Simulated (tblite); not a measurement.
Molecular dynamics of C$_{4}$H$_{6}$S

C$_{4}$H$_{6}$S (2,3-dihydrothiophene), computed with GFN2-xTB Langevin dynamics, gas phase (tblite 0.8.0).

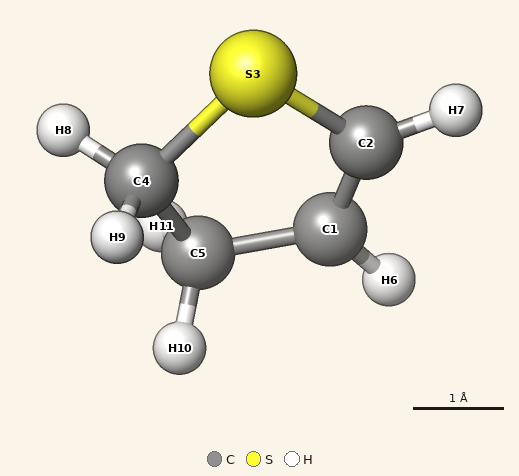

Fig. 1: The structure as given in the input (ball-and-stick view, seen at a tilt; atoms are numbered from 1 in the order of the input). Bond lengths as drawn: C–C 1.32 to 1.53 Å, C–H 1.07 to 1.09 Å and C–S 1.75 to 1.84 Å.

Key numbers:

| quantity | value |
| --- | --- |
| outcome | finished |
| mean temperature over the second half | 299 K |
| trajectory | 25 frames kept, 12600 fs |
| hardware | 1 CPU thread, shared host |
| wall time | 27 s |
| peak memory | 0.49 GiB |

Input file:
```
{"job": {"dt": 1.5, "steps": 8000, "equilibration": 400, "friction": 0.005, "h_mass": 4.0, "temperature": 300, "xc": "GFN2-xTB", "basis": "xTB", "kind": "md"}, "charge": 0, "multiplicity": 1}
C      0.783797    -0.836848     0.221442
C      1.551594     0.173354    -0.155589
S      0.694309     1.614345    -0.648310
C     -0.918330     0.882959    -0.159973
C     -0.694822    -0.603187     0.135703
H      1.162292    -1.791504     0.543811
H      2.623690     0.203895    -0.195302
H     -1.620978     1.053252    -0.972629
H     -1.256631     1.427840     0.721170
H     -1.189200    -0.887637     1.067253
H     -1.114024    -1.225788    -0.661431
```

The first line tells a small driver script what to run in tblite; the rest is the geometry in Å.

Command:
```bash
OMP_NUM_THREADS=1 python <driver script> task.json out
```

The program's output:
```
t/fs     T/K   E - E0/eV
     0.0    260.0    -0.0000
   525.0    313.2     0.2854
  1050.0    422.6     0.4992
  1575.0    228.6     0.2252
  2100.0    409.8     0.3335
  2625.0    351.1     0.3322
  3150.0    226.5     0.4746
  3675.0    358.5     0.3611
  4200.0    358.1     0.3762
  4725.0    329.1     0.4029
  5250.0    308.1     0.4806
  5775.0    223.1     0.4936
  6300.0    278.0     0.3471
  6825.0    393.7     0.3816
  7350.0    182.1     0.3050
  7875.0    302.2     0.4111
  8400.0    384.8     0.2845
  8925.0    440.7     0.3771
  9450.0    212.9     0.4008
  9975.0    272.2     0.4034
 10500.0    198.4     0.3566
 11025.0    400.5     0.3808
 11550.0    252.4     0.2418
 12075.0    366.4     0.3726
 12600.0    207.1     0.5245
```

Trajectory as extended XYZ (Å, eV, eV/Å), 19 of the 25 frames kept, from step=0 to step=8400:
```
11
Properties=species:S:1:pos:R:3:forces:R:3 step=0 time_fs=0.0 energy=-403.86266 temperature=260.0
C     0.7838   -0.8368    0.2214   -0.0010  -0.0010  -0.0020
C     1.5516    0.1734   -0.1556    0.0000  -0.0010   0.0010
S     0.6943    1.6143   -0.6483   -0.0010   0.0020  -0.0010
C    -0.9183    0.8830   -0.1600    0.0000   0.0010   0.0010
C    -0.6948   -0.6032    0.1357   -0.0020   0.0010   0.0010
H     1.1623   -1.7915    0.5438    0.0010   0.0000   0.0020
H     2.6237    0.2039   -0.1953    0.0020  -0.0010  -0.0010
H    -1.6210    1.0533   -0.9726    0.0020   0.0000   0.0000
H    -1.2566    1.4278    0.7212   -0.0020   0.0000   0.0000
H    -1.1892   -0.8876    1.0673    0.0000  -0.0010   0.0010
H    -1.1140   -1.2258   -0.6614    0.0020   0.0000  -0.0010
11
Properties=species:S:1:pos:R:3:forces:R:3 step=350 time_fs=525.0 energy=-403.57727 temperature=313.2
C     0.7478   -0.1370   -0.0251   -2.1890  -0.1830   0.5760
C     0.7979    1.0560   -0.5707    0.8080   0.4910  -0.5320
S    -0.6517    1.9630   -0.7397   -0.8430  -0.5100   0.6930
C    -1.6399    0.5656    0.0619    0.2550  -0.6050  -1.0290
C    -0.6582   -0.6472    0.3450   -0.0230   1.0540  -0.8240
H     1.5600   -0.7655    0.1151    1.1930  -0.8580   0.1890
H     1.6683    1.5290   -1.0012    0.0400  -0.0730   0.2170
H    -2.3670    0.3357   -0.7661    0.4910  -0.0590   1.0520
H    -2.1672    0.9379    0.9345    0.1520   0.0250  -0.0240
H    -0.7508   -1.1339    1.3341    0.1190   0.7930  -0.2890
H    -0.9004   -1.4318   -0.3776   -0.0030  -0.0730  -0.0280
11
Properties=species:S:1:pos:R:3:forces:R:3 step=1050 time_fs=1575.0 energy=-403.63748 temperature=228.6
C     0.8553    0.9026    2.0672    1.6940   0.3410   0.4020
C    -0.0477    1.2834    1.1904   -1.3110  -0.7580   1.0690
S    -1.7434    0.8631    1.6823    1.3380   0.3560  -0.3940
C    -1.0562   -0.0974    3.0771   -0.7210   0.8110   0.8260
C     0.3843    0.3617    3.3713   -0.9280  -0.6380   0.5990
H     1.9560    0.9917    1.9400   -0.9760   0.1570  -0.0950
H     0.0716    1.7531    0.2710    0.1780   0.4700  -1.1080
H    -1.1319   -1.1317    2.8332    0.1740  -0.7970  -0.3850
H    -1.7759    0.0763    3.8840    0.3120   0.0240   0.1880
H     0.3847    1.1026    4.2267    0.2120  -0.5170  -1.0200
H     0.9391   -0.5404    3.6925    0.0280   0.5510  -0.0820
11
Properties=species:S:1:pos:R:3:forces:R:3 step=1400 time_fs=2100.0 energy=-403.52917 temperature=409.8
C     0.0477    1.6839    3.0396   -0.3880   0.5480  -0.3250
C    -0.7630    1.6984    1.9556    1.6750   0.1350   0.3650
S    -1.9871    0.4428    1.9416    0.0310   0.6780  -0.6220
C    -1.6263    0.0751    3.6531   -0.8280  -1.7220   0.5970
C    -0.3305    0.6480    4.0936    0.9420   1.8480   0.0060
H     0.9058    2.3776    3.2233   -1.0160  -0.7680  -0.3460
H    -0.5510    2.2708    1.0398   -0.4610  -0.3570   0.7090
H    -1.5092   -0.9892    3.7509   -0.3270  -0.8990  -0.2330
H    -2.4919    0.3043    4.2847    0.1510   0.4790  -0.1620
H    -0.5329    1.0999    5.0796    0.7090  -0.0110  -0.1990
H     0.5147   -0.0608    4.1390   -0.4890   0.0670   0.2090
11
Properties=species:S:1:pos:R:3:forces:R:3 step=1750 time_fs=2625.0 energy=-403.53044 temperature=351.1
C    -0.1956    1.7240    3.4630    0.3600  -0.1130  -0.7240
C     0.2392    1.7195    2.1953   -0.4840   0.1590   1.2620
S    -0.2130    0.3167    1.3432    0.5020  -0.5560  -1.8170
C    -0.7001   -0.5474    2.8322    0.7620  -2.4830  -1.4510
C    -0.9062    0.4407    3.8715    0.3430   1.3800   2.5320
H    -0.0356    2.5716    4.1008   -0.0900  -0.1450   0.3190
H     0.7715    2.4299    1.6184    0.1820   0.6170   0.0140
H     0.1073   -1.2897    3.0782   -0.5560   0.5150  -0.2190
H    -1.5616   -1.0993    2.4548   -0.2190  -0.2050   0.6680
H    -1.9693    0.6148    4.0010   -0.2650   0.3150   0.2720
H    -0.4851    0.0634    4.8577   -0.5350   0.5160  -0.8580
11
Properties=species:S:1:pos:R:3:forces:R:3 step=2450 time_fs=3675.0 energy=-403.50160 temperature=358.5
C    -0.3767    1.5149    3.8727    1.3780  -1.8260  -0.6320
C     0.7598    1.0278    3.3429   -0.1900   0.5700   0.7110
S     0.5920   -0.3797    2.2983    0.5830   0.5450   0.4750
C    -1.1823   -0.4963    2.6531   -0.3830   1.5990   0.0680
C    -1.5935    0.7118    3.6180    0.3660  -2.7640   0.7290
H    -0.3536    2.3113    4.5483   -0.1910   0.9400   0.6670
H     1.7361    1.4481    3.6145   -0.4610  -0.3960  -0.6760
H    -1.3640   -1.4663    3.0743   -0.1810  -0.2780   0.3050
H    -1.6607   -0.4285    1.6854   -0.3580   0.0280  -0.1640
H    -2.3426    1.3693    3.2587   -1.0050   0.1120  -0.5400
H    -1.9715    0.1204    4.5434    0.4420   1.4710  -0.9430
11
Properties=species:S:1:pos:R:3:forces:R:3 step=2800 time_fs=4200.0 energy=-403.48643 temperature=358.1
C    -0.9972    0.3336    4.2557    1.9860  -0.2640   1.2150
C     0.1510   -0.0004    3.6364   -2.3980   0.0700  -0.1600
S    -0.1179   -0.6761    2.0769   -0.0290  -0.3190  -1.3530
C    -1.9074   -0.8455    2.3727   -0.2650   1.0560   0.2000
C    -2.2330    0.1957    3.4798   -0.2130  -0.9780  -0.9860
H    -0.9523    0.5099    5.3236   -0.3280   0.4920  -0.1840
H     1.1634    0.0285    3.8409    1.2910   0.2800   0.9930
H    -2.0696   -1.8776    2.6887   -0.2470   0.1780  -0.2090
H    -2.4961   -0.5046    1.5202    0.2650  -0.8150  -0.2970
H    -2.5108    1.1295    2.9862    0.0970   0.2190   0.1450
H    -3.1081   -0.1806    3.9858   -0.1600   0.0810   0.6360
11
Properties=species:S:1:pos:R:3:forces:R:3 step=3150 time_fs=4725.0 energy=-403.45980 temperature=329.1
C    -0.7157    0.6058    4.1125   -0.3320   0.7010   1.7380
C     0.2359    0.6250    3.2269    1.1490  -0.2060  -1.2750
S    -0.2822    0.1486    1.6457   -0.3630  -0.6910  -0.8500
C    -1.9697   -0.4343    2.2023    1.0880   1.6160   1.9880
C    -2.0368   -0.0092    3.7767    0.6410   0.5640  -2.6690
H    -0.5007    1.0624    5.0783   -0.4320  -0.4870   0.0560
H     1.3030    0.8232    3.2909   -0.5620   0.3330   0.2020
H    -1.9608   -1.4848    2.0906   -0.2460  -0.9200  -0.2110
H    -2.6832    0.0840    1.5662   -0.0770  -0.2100   0.2770
H    -2.8601    0.6783    3.8490   -0.3370   0.2990   0.4100
H    -2.1337   -0.8279    4.4400   -0.5300  -0.9980   0.3340
11
Properties=species:S:1:pos:R:3:forces:R:3 step=3850 time_fs=5775.0 energy=-403.36902 temperature=223.1
C    -1.4919    2.1140    3.8991   -1.1150   1.0240   1.5930
C    -0.2154    2.1008    3.7182    3.0750   0.6580  -1.0970
S     0.4462    0.5764    3.0229   -0.2330   0.8510   0.2600
C    -1.2480   -0.1102    2.8081   -0.1450   1.8410   0.7530
C    -2.2040    0.9438    3.4344   -2.6730  -1.4530   0.3950
H    -1.9654    2.9329    4.4637   -0.0290  -0.4940  -0.6700
H     0.4068    3.0180    3.7277   -0.0870  -1.1680   0.4040
H    -1.2832   -1.0731    3.2573   -0.1360  -0.6160   0.2910
H    -1.4266   -0.1217    1.7627   -0.0970  -0.4260  -0.9280
H    -2.9199    1.3693    2.7128    0.1540  -0.4450  -0.4950
H    -2.9494    0.5062    4.1929    1.2850   0.2280  -0.5060
11
Properties=species:S:1:pos:R:3:forces:R:3 step=4200 time_fs=6300.0 energy=-403.51560 temperature=278.0
C    -1.5526    2.6229    4.7093    1.9600  -1.6910  -0.8260
C    -0.2494    2.3311    4.8541    0.1870  -0.0240  -0.3210
S     0.3306    0.9153    3.9257   -0.3260   0.6310   0.3300
C    -1.2168    0.9119    3.0036   -1.1900   0.6620  -0.8950
C    -2.2980    1.5977    3.9048   -0.1360   0.2230  -2.0030
H    -2.0644    3.3911    5.1598   -0.7580   1.4510   0.8930
H     0.6023    2.7977    5.3617   -0.9730   0.0470  -0.0320
H    -1.4622   -0.1143    2.6884    0.0060   0.4320   0.2170
H    -1.1196    1.5617    2.0722    0.2030  -0.8020   0.9490
H    -3.1638    1.9616    3.2224    1.4240  -0.1670   1.1060
H    -2.7345    0.9037    4.5836   -0.3970  -0.7630   0.5810
11
Properties=species:S:1:pos:R:3:forces:R:3 step=4550 time_fs=6825.0 energy=-403.48102 temperature=393.7
C    -1.6448    2.2338    5.2541    1.1790  -2.0910  -0.6970
C    -0.5990    1.3645    5.3314   -0.1940   0.6450   1.0090
S    -0.2159    0.4111    3.8634   -0.5400   0.6600   1.3190
C    -1.5101    1.3258    2.9505   -1.8950  -1.0740   1.3220
C    -2.4584    2.1008    3.9704    2.1420  -1.5790   0.1820
H    -1.9768    2.8628    6.0541    0.0220   0.0200   0.0950
H     0.0509    1.1930    6.2563   -0.9480   0.3440  -1.6310
H    -2.1257    0.5924    2.4081    0.3100   0.1790   0.0170
H    -0.9634    1.9030    2.2743    0.4090   1.2750  -0.9540
H    -2.6349    3.0519    3.5646   -0.7310   1.1410  -0.5110
H    -3.3594    1.4950    4.1643    0.2470   0.4800  -0.1520
11
Properties=species:S:1:pos:R:3:forces:R:3 step=5250 time_fs=7875.0 energy=-403.45159 temperature=302.2
C    -3.1363    0.0451    5.6273   -1.5470   1.9990   0.9670
C    -2.5433   -0.4951    4.6095    1.9420  -1.2520  -1.7330
S    -1.4669    0.6009    3.6073   -0.9050  -1.3510   1.1130
C    -2.2027    2.0511    4.4525   -0.2740  -0.5460  -0.0880
C    -2.9574    1.6186    5.7056    1.0660  -2.3210   0.7380
H    -3.9099   -0.4792    6.2521    1.1460   0.7320  -0.5390
H    -2.4520   -1.5735    4.3823   -0.1930   0.9550   0.0260
H    -2.9032    2.3756    3.7149   -0.4240   0.8150  -0.4150
H    -1.3681    2.7234    4.5786   -0.1570   0.3990   0.2960
H    -2.3261    1.8083    6.5907   -0.2790   0.0190  -0.1240
H    -3.9258    2.0419    5.8709   -0.3730   0.5510  -0.2410
11
Properties=species:S:1:pos:R:3:forces:R:3 step=5600 time_fs=8400.0 energy=-403.57816 temperature=384.8
C    -2.1756   -0.4727    6.0897    0.6840  -1.0750  -1.9160
C    -1.6846   -0.9934    4.9374   -0.6400   0.1140   1.5880
S    -1.3821    0.1027    3.6561    0.2120   0.9570   0.0740
C    -1.8238    1.5166    4.7618   -0.8650   0.9860  -0.3000
C    -2.4411    0.9833    6.0730   -0.1510   0.0720  -0.7640
H    -2.4696   -1.1444    6.8528   -0.1210  -0.0880   0.7510
H    -1.4905   -2.0317    4.7497    0.0160  -0.0610   0.0360
H    -2.6238    2.0995    4.2922    0.0280  -0.2470  -0.5140
H    -1.0412    2.2780    4.8368    0.4710  -0.7240   0.3080
H    -2.0380    1.4862    6.9479   -0.1640   0.0970   0.0590
H    -3.5375    1.1426    5.9518    0.5300  -0.0310   0.6780
11
Properties=species:S:1:pos:R:3:forces:R:3 step=5950 time_fs=8925.0 energy=-403.48560 temperature=440.7
C    -1.8110   -1.0667    6.4195   -0.7390   0.2580   0.3110
C    -2.0888   -1.6214    5.2144    0.9280   1.0500   2.2210
S    -1.5700   -0.6618    3.8673    0.0990   0.4130  -0.2720
C    -0.6622    0.4978    4.9656    0.7490   0.3340   1.0310
C    -1.2779    0.3864    6.3825    0.3250  -1.9730  -0.3650
H    -2.2076   -1.3988    7.4225    0.6640  -0.0110  -1.4200
H    -2.4330   -2.6099    5.0805   -0.4260  -0.4570  -0.3050
H    -0.6159    1.5447    4.6149   -0.3040  -0.6650  -0.1250
H     0.3669    0.0989    4.9882   -0.2300   0.2140  -0.0190
H    -0.6513    0.6271    7.2784   -0.0880  -0.2640  -1.1270
H    -2.1587    0.9638    6.4479   -0.9780   1.1020   0.0700
11
Properties=species:S:1:pos:R:3:forces:R:3 step=6650 time_fs=9975.0 energy=-403.45929 temperature=272.2
C    -1.6180   -0.4499    6.3805    0.9170   1.1250  -1.5250
C    -2.4655   -1.3429    5.9552   -1.3400  -1.8930  -0.1610
S    -2.3394   -2.0750    4.3298   -0.5260   0.6000   0.9240
C    -0.8385   -1.1108    4.0226    0.0950  -0.0120   2.0380
C    -0.7557   -0.0527    5.1574    0.1610   0.8490   0.0950
H    -1.6907    0.0571    7.3589    0.4150  -0.3530  -1.0290
H    -3.2143   -1.8074    6.5535   -0.4610  -0.2080   0.2350
H    -0.8405   -0.7028    3.0441    0.0790   0.3160  -0.6790
H    -0.0594   -1.8308    4.1950    0.6710  -0.2440  -0.3830
H     0.2794    0.1270    5.4468    0.1350  -0.1440  -0.0160
H    -1.1033    0.8912    4.7025   -0.1460  -0.0370   0.5020
11
Properties=species:S:1:pos:R:3:forces:R:3 step=7000 time_fs=10500.0 energy=-403.50603 temperature=198.4
C    -1.6378   -0.0861    6.7461   -0.7210   0.1510   1.1940
C    -2.8273   -0.4440    6.2907    0.1780  -0.0550  -0.5100
S    -2.8650   -0.9939    4.6492   -0.2640  -0.2110  -0.6960
C    -1.1475   -0.5053    4.3789    0.6970   1.7800   0.2140
C    -0.5193   -0.2806    5.7959    1.1500  -1.6910  -0.5090
H    -1.6207    0.2013    7.8156    0.7410  -0.0470  -0.9430
H    -3.7698   -0.4377    6.7651   -0.4920   0.0450   0.5250
H    -1.1004    0.5616    3.9851   -0.5830  -1.2200  -0.2650
H    -0.6639   -1.1659    3.6362   -0.1170   0.2170   0.8270
H     0.1001   -1.1957    6.1086   -0.6530   1.0250  -0.2470
H     0.1642    0.5594    5.6886    0.0630   0.0070   0.4110
11
Properties=species:S:1:pos:R:3:forces:R:3 step=7350 time_fs=11025.0 energy=-403.48185 temperature=400.5
C    -1.0303   -0.5923    6.2894    1.0390  -0.0440  -1.5320
C    -2.3176   -0.4382    6.0213   -0.0930  -0.9280   0.5630
S    -2.8144   -0.3320    4.3469    1.1590   0.0630   0.2960
C    -0.9976   -0.4817    3.8077   -0.6310   0.7010  -0.2780
C    -0.1086   -0.5010    5.0723    0.4490   1.0280   0.2110
H    -0.4850   -0.7705    7.1950   -0.5480   0.0940   0.4150
H    -3.0784   -0.6653    6.7443   -0.2710   0.4640   0.0320
H    -0.8706    0.4251    3.1463    0.1970  -1.2000   0.5560
H    -0.9932   -1.4469    3.2522    0.3240   0.8930   0.2550
H     0.5905   -1.3510    5.0071   -0.3490   0.1650   0.1800
H     0.5862    0.4279    5.2426   -1.2760  -1.2370  -0.7000
11
Properties=species:S:1:pos:R:3:forces:R:3 step=8050 time_fs=12075.0 energy=-403.49007 temperature=366.4
C    -1.2711   -0.7671    6.7688    1.3920   0.3870  -0.5230
C    -2.2794    0.0504    6.5251   -0.9920  -0.8040  -0.4370
S    -2.3135    0.7512    4.9220    0.7240  -0.1970   0.2190
C    -0.6732   -0.0312    4.5647    0.6960  -0.2150  -0.3430
C    -0.0570   -0.6624    5.8253   -1.1470   1.5000   1.2280
H    -1.2253   -1.3052    7.6765    0.2520  -0.4670   0.6180
H    -3.2150   -0.0053    7.0742    0.3150   0.4480  -0.1040
H    -0.0391    0.7065    4.1083    0.3300   0.7610   0.1580
H    -0.7547   -0.7574    3.7612   -0.6120  -0.4440   0.0850
H     0.5030   -1.5516    5.6871   -0.1960  -1.2150  -0.5500
H     0.7273   -0.0345    6.3242   -0.7620   0.2460  -0.3520
11
Properties=species:S:1:pos:R:3:forces:R:3 step=8400 time_fs=12600.0 energy=-403.33812 temperature=207.1
C    -1.2295    1.3100    6.3511    0.6770   0.5440   0.6890
C    -2.3396    0.6835    6.6812    0.1470  -0.7220  -1.5400
S    -2.6430   -0.5817    5.4495   -1.5670  -0.4390   0.8250
C    -1.0395   -0.5593    4.6737    1.0170   1.7380  -0.7880
C    -0.3257    0.7615    5.2311   -0.9630  -1.1110   2.2500
H    -0.9164    2.1978    6.9163    0.1600  -0.4690  -0.3600
H    -3.0951    0.8792    7.4139    0.0670   0.0100  -0.0810
H    -1.1773   -0.4956    3.5488    0.1490  -0.0080   1.2270
H    -0.5802   -1.5200    4.9034    0.4230   0.3310   0.0920
H     0.6502    0.6116    5.7720   -0.6320  -0.1870  -1.1070
H    -0.3094    1.5828    4.5653    0.5230   0.3140  -1.2070
```

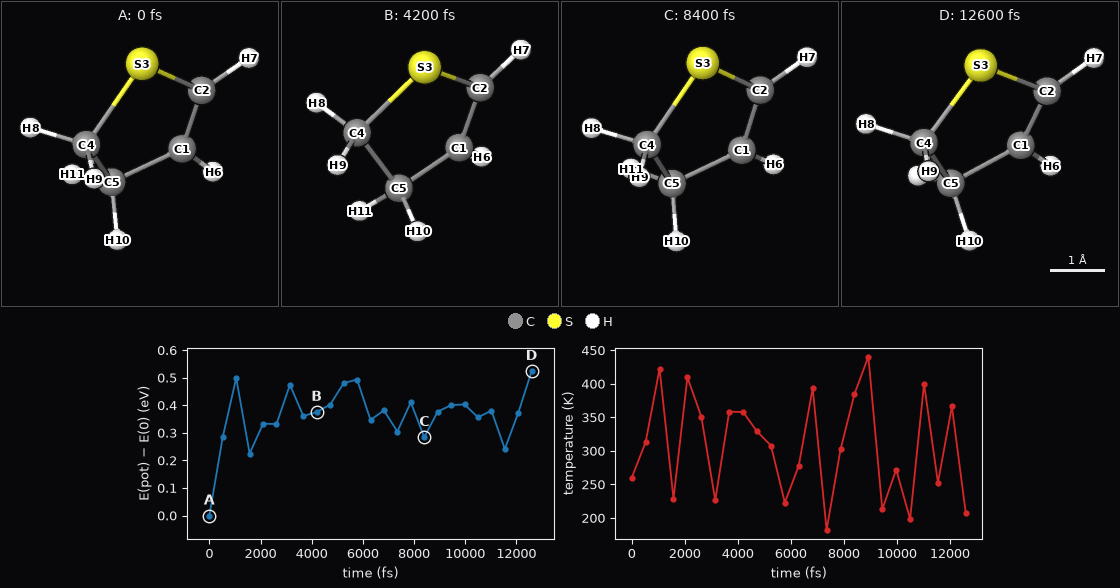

Fig. 2: Frames of the molecular dynamics (ball-and-stick, seen at a tilt) above the curves, on which the letters mark them. The trajectory kept here has 25 frames over 12600 fs. The temperature starts at 260 K, ranges from 182 to 441 K and averages 299 K over the second half. The potential energy ends 0.525 eV above its first value. After an unweighted best fit of the last frame on the first, the root-mean-square displacement is 0.12 Å, and H10 has moved furthest (0.20 Å).

Hardware used: one thread of Arm Neoverse V2. The machine was shared with other jobs.
